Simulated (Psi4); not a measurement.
# Frequency calculation, with input and output: PH (part 1 of 2)

- system: PH, multiplicity 3
- method: HF/6-31G*, UHF (Psi4 1.11)

The geometry was optimised with hf/6-31G*.

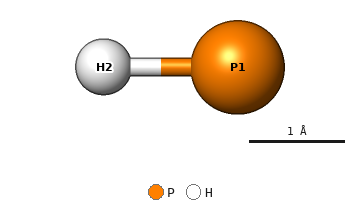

*The input geometry (ball-and-stick view, seen at a tilt; atoms are numbered from 1 in the order of the input).*

Bond lengths as drawn: H–P 1.41 Å.

Input (hp.inp)
```
memory 1600 MB

molecule molecule1 {
  0 3
  P      0.000000     0.000000    -0.014047
  H      0.000000     0.000000     1.396384
  units angstrom
  symmetry c1
}

set {
  basis 6-31G*
  reference uhf
  puream true
  scf_type pk
  df_basis_scf def2-universal-jkfit
  maxiter 100
  rotational_symmetry_number 1
}

e, wfn = frequency("hf", return_wfn=True)
```

Run on 1 thread of Intel Xeon @ 2.70GHz, 189 GiB of memory available, shared host.

Run as:
```bash
psi4 -i hp.inp -o hp.out -n 1
```

Output
```
Psi4 1.11 release

gradient() will perform analytic gradient computation.

   => Loading Basis Set <=

    Name: 6-31G*
    Role: ORBITAL
    Keyword: BASIS

         ---------------------------------------------------------
                                   SCF
                              UHF Reference
                        1 Threads,   1525 MiB Core
         ---------------------------------------------------------

  ==> Geometry <==

    Molecular point group: c1
    Full point group: C_inf_v

    Geometry (in Angstrom), charge = 0, multiplicity = 3:

       Center              X                  Y                   Z               Mass
    ------------   -----------------  -----------------  -----------------  -----------------
         P            0.000000000000     0.000000000000    -0.044446439342    30.973761998420
         H            0.000000000000     0.000000000000     1.365984560658     1.007825032230

  Running in c1 symmetry.

  Rotational constants: A = ************  B =      8.68188  C =      8.68188 [cm^-1]
  Rotational constants: A = ************  B = 260276.17921  C = 260276.17921 [MHz]
  Nuclear repulsion =    5.627824516087636

  Charge       = 0
  Multiplicity = 3
  Electrons    = 16
  Nalpha       = 9
  Nbeta        = 7

  ==> Algorithm <==

  SCF Algorithm Type is PK.
  DIIS enabled.
  MOM disabled.
  Fractional occupation disabled.
  Guess Type is SAD.
  Energy threshold   = 1.00e-08
  Density threshold  = 1.00e-08
  Integral threshold = 1.00e-12

  ==> Primary Basis <==

  Basis Set: 6-31G*
    Blend: 6-31G*
    Number of shells: 10
    Number of basis functions: 20
    Number of Cartesian functions: 21
    Spherical Harmonics?: true
    Max angular momentum: 2

  ==> Integral Setup <==

  Using in-core PK algorithm.
   Calculation information:
      Number of atoms:                   2
      Number of AO shells:              10
      Number of primitives:             31
      Number of atomic orbitals:        21
      Number of basis functions:        20

      Integral cutoff                 1.00e-12
      Number of threads:                 1

  Performing in-core PK
  Using 44310 doubles for integral storage.
  We computed 1540 shell quartets total.
  Whereas there are 1540 unique shell quartets.

  ==> DiskJK: Disk-Based J/K Matrices <==

    J tasked:                  Yes
    K tasked:                  Yes
    wK tasked:                  No
    Memory [MiB]:             1144
    Schwarz Cutoff:          1E-12

  Minimum eigenvalue in the overlap matrix is 5.8753141078E-02.
  Reciprocal condition number of the overlap matrix is 1.9538068295E-02.
    Using symmetric orthogonalization.

  ==> Pre-Iterations <==

  SCF Guess: Superposition of Atomic Densities via on-the-fly atomic UHF (no occupation information).

   -------------------------
    Irrep   Nso     Nmo
   -------------------------
     A         20      20
   -------------------------
    Total      20      20
   -------------------------

  ==> Iterations <==

                        Total Energy        Delta E     RMS |[F,P]|

   @UHF iter SAD:  -340.66562516565745   -3.40666e+02   0.00000e+00
   @UHF iter   1:  -341.25017597575476   -5.84551e-01   5.20051e-03 DIIS/ADIIS
   @UHF iter   2:  -341.26205014154982   -1.18742e-02   1.66693e-03 DIIS/ADIIS
   @UHF iter   3:  -341.26350889055340   -1.45875e-03   5.98362e-04 DIIS/ADIIS
   @UHF iter   4:  -341.26374493826034   -2.36048e-04   1.52594e-04 DIIS/ADIIS
   @UHF iter   5:  -341.26376303958517   -1.81013e-05   4.05712e-05 DIIS
   @UHF iter   6:  -341.26376461127813   -1.57169e-06   1.51759e-05 DIIS
   @UHF iter   7:  -341.26376486347090   -2.52193e-07   7.68840e-06 DIIS
   @UHF iter   8:  -341.26376495007617   -8.66053e-08   2.09319e-06 DIIS
   @UHF iter   9:  -341.26376495637732   -6.30115e-09   2.73706e-07 DIIS
   @UHF iter  10:  -341.26376495644092   -6.36078e-11   6.53192e-08 DIIS
   @UHF iter  11:  -341.26376495644399   -3.06954e-12   7.08934e-09 DIIS
  Energy and wave function converged.

  ==> Post-Iterations <==

   @Spin Contamination Metric:   1.969474339E-02
   @S^2 Expected:                2.000000000E+00
   @S^2 Observed:                2.019694743E+00
   @S   Expected:                1.000000000E+00
   @S   Observed:                1.000000000E+00

    Orbital Energies [Eh]
    ---------------------

    Alpha Occupied:

       1A    -79.951005     2A     -7.508428     3A     -5.409042
       4A     -5.409042     5A     -5.394710     6A     -0.853714
       7A     -0.476995     8A     -0.384691     9A     -0.384691

    Alpha Virtual:

      10A      0.184305    11A      0.353176    12A      0.437511
      13A      0.437511    14A      0.448668    15A      0.852521
      16A      0.852521    17A      0.877450    18A      0.877450
      19A      0.917878    20A      1.356870

    Beta Occupied:

       1A    -79.937422     2A     -7.492760     3A     -5.387521
       4A     -5.373539     5A     -5.373539     6A     -0.707552
       7A     -0.430907

    Beta Virtual:

       8A      0.050175     9A      0.050175    10A      0.221953
      11A      0.395929    12A      0.462274    13A      0.529634
      14A      0.529634    15A      0.945143    16A      0.957019
      17A      0.957019    18A      1.001932    19A      1.001932
      20A      1.372733

    Final Occupation by Irrep:
              A
    DOCC [     7 ]
    SOCC [     2 ]
    NA   [     9 ]
    NB   [     7 ]

  @UHF Final Energy:  -341.26376495644399

   => Energetics <=

    Nuclear Repulsion Energy =              5.6278245160876361
    One-Electron Energy =                -483.3076215430921820
    Two-Electron Energy =                 136.4160320705605898
    Total Energy =                       -341.2637649564439926

  UHF NO Occupations:
  HONO-2 :    7  A 1.9905195
  HONO-1 :    8  A 1.0000000
  HONO-0 :    9  A 1.0000000
  LUNO+0 :   10  A 0.0094805
  LUNO+1 :   11  A 0.0004110
  LUNO+2 :   12  A 0.0000004
  LUNO+3 :   13  A 0.0000004

Computation Completed

Properties will be evaluated at   0.000000,   0.000000,   0.000000 [a0]

Properties computed using the SCF density matrix

 Multipole Moments:

 ------------------------------------------------------------------------------------
     Multipole            Electronic (a.u.)      Nuclear  (a.u.)        Total (a.u.)
 ------------------------------------------------------------------------------------

 L = 1.  Multiply by 2.5417464519 to convert [e a0] to [Debye]
 Dipole X            :          0.0000000            0.0000000            0.0000000
 Dipole Y            :         -0.0000000            0.0000000           -0.0000000
 Dipole Z            :         -1.0418668            1.3214627            0.2795959
 Magnitude           :                                                    0.2795959

 ------------------------------------------------------------------------------------

	total time  =          3 seconds =       0.05 minutes

         ------------------------------------------------------------
                                   SCF GRAD
         ------------------------------------------------------------

  ==> Geometry <==

    Molecular point group: c1
    Full point group: C_inf_v

    Geometry (in Angstrom), charge = 0, multiplicity = 3:

       Center              X                  Y                   Z               Mass
    ------------   -----------------  -----------------  -----------------  -----------------
         P            0.000000000000     0.000000000000    -0.044446439342    30.973761998420
         H            0.000000000000     0.000000000000     1.365984560658     1.007825032230

  Nuclear repulsion =    5.627824516087636

  ==> Basis Set <==

  Basis Set: 6-31G*
    Blend: 6-31G*
    Number of shells: 10
    Number of basis functions: 20
    Number of Cartesian functions: 21
    Spherical Harmonics?: true
    Max angular momentum: 2

  ==> DirectJKGrad: Integral-Direct SCF Gradients <==

    Gradient:                    1
    J tasked:                  Yes
    K tasked:                  Yes
    wK tasked:                  No
    Integrals threads:           1
    Schwarz Cutoff:          1E-12

  -Total Gradient:
     Atom            X                  Y                   Z
    ------   -----------------  -----------------  -----------------
       1       -0.000000000000     0.000000000000     0.000005399606
       2        0.000000000000    -0.000000000000    -0.000005399605

	total time  =          0 seconds =       0.00 minutes

  Based on options and gradient (rms=3.12E-06), recommend projecting translations and projecting rotations.
hessian() will perform analytic frequency computation.

   => Loading Basis Set <=

    Name: 6-31G*
    Role: ORBITAL
    Keyword: BASIS

         ---------------------------------------------------------
                                   SCF
                              UHF Reference
                        1 Threads,   1525 MiB Core
         ---------------------------------------------------------

  ==> Geometry <==

    Molecular point group: c1
    Full point group: C_inf_v

    Geometry (in Angstrom), charge = 0, multiplicity = 3:

       Center              X                  Y                   Z               Mass
    ------------   -----------------  -----------------  -----------------  -----------------
         P            0.000000000000     0.000000000000    -0.044446439342    30.973761998420
         H            0.000000000000     0.000000000000     1.365984560658     1.007825032230

  Running in c1 symmetry.

  Rotational constants: A = ************  B =      8.68188  C =      8.68188 [cm^-1]
  Rotational constants: A = ************  B = 260276.17921  C = 260276.17921 [MHz]
  Nuclear repulsion =    5.627824516087636

  Charge       = 0
  Multiplicity = 3
  Electrons    = 16
  Nalpha       = 9
  Nbeta        = 7

  ==> Algorithm <==

  SCF Algorithm Type is PK.
  DIIS enabled.
  MOM disabled.
  Fractional occupation disabled.
  Guess Type is SAD.
  Energy threshold   = 1.00e-08
  Density threshold  = 1.00e-08
  Integral threshold = 1.00e-12

  ==> Primary Basis <==

  Basis Set: 6-31G*
    Blend: 6-31G*
    Number of shells: 10
    Number of basis functions: 20
    Number of Cartesian functions: 21
    Spherical Harmonics?: true
    Max angular momentum: 2

  ==> Integral Setup <==

  Using in-core PK algorithm.
   Calculation information:
      Number of atoms:                   2
      Number of AO shells:              10
      Number of primitives:             31
      Number of atomic orbitals:        21
      Number of basis functions:        20

      Integral cutoff                 1.00e-12
      Number of threads:                 1

  Performing in-core PK
  Using 44310 doubles for integral storage.
  We computed 1540 shell quartets total.
  Whereas there are 1540 unique shell quartets.

  ==> DiskJK: Disk-Based J/K Matrices <==

    J tasked:                  Yes
    K tasked:                  Yes
    wK tasked:                  No
    Memory [MiB]:             1144
    Schwarz Cutoff:          1E-12

  Minimum eigenvalue in the overlap matrix is 5.8753141078E-02.
  Reciprocal condition number of the overlap matrix is 1.9538068295E-02.
    Using symmetric orthogonalization.

  ==> Pre-Iterations <==

  SCF Guess: Superposition of Atomic Densities via on-the-fly atomic UHF (no occupation information).

   -------------------------
    Irrep   Nso     Nmo
   -------------------------
     A         20      20
   -------------------------
    Total      20      20
   -------------------------

  ==> Iterations <==

                        Total Energy        Delta E     RMS |[F,P]|

   @UHF iter SAD:  -340.66562516565745   -3.40666e+02   0.00000e+00
   @UHF iter   1:  -341.25017597575476   -5.84551e-01   5.20051e-03 DIIS/ADIIS
   @UHF iter   2:  -341.26205014154982   -1.18742e-02   1.66693e-03 DIIS/ADIIS
   @UHF iter   3:  -341.26350889055340   -1.45875e-03   5.98362e-04 DIIS/ADIIS
   @UHF iter   4:  -341.26374493826034   -2.36048e-04   1.52594e-04 DIIS/ADIIS
   @UHF iter   5:  -341.26376303958517   -1.81013e-05   4.05712e-05 DIIS
   @UHF iter   6:  -341.26376461127813   -1.57169e-06   1.51759e-05 DIIS
   @UHF iter   7:  -341.26376486347090   -2.52193e-07   7.68840e-06 DIIS
   @UHF iter   8:  -341.26376495007617   -8.66053e-08   2.09319e-06 DIIS
   @UHF iter   9:  -341.26376495637732   -6.30115e-09   2.73706e-07 DIIS
   @UHF iter  10:  -341.26376495644092   -6.36078e-11   6.53192e-08 DIIS
   @UHF iter  11:  -341.26376495644399   -3.06954e-12   7.08934e-09 DIIS
  Energy and wave function converged.

  ==> Post-Iterations <==

   @Spin Contamination Metric:   1.969474339E-02
   @S^2 Expected:                2.000000000E+00
   @S^2 Observed:                2.019694743E+00
   @S   Expected:                1.000000000E+00
   @S   Observed:                1.000000000E+00

    Orbital Energies [Eh]
    ---------------------

    Alpha Occupied:

       1A    -79.951005     2A     -7.508428     3A     -5.409042
       4A     -5.409042     5A     -5.394710     6A     -0.853714
       7A     -0.476995     8A     -0.384691     9A     -0.384691

    Alpha Virtual:

      10A      0.184305    11A      0.353176    12A      0.437511
      13A      0.437511    14A      0.448668    15A      0.852521
      16A      0.852521    17A      0.877450    18A      0.877450
      19A      0.917878    20A      1.356870

    Beta Occupied:
```

Time and hardware: the Psi4 run behind this (2 atoms in its input) took 6.3 s on one thread of Intel Xeon at 2.7 GHz. The machine was shared with other jobs.
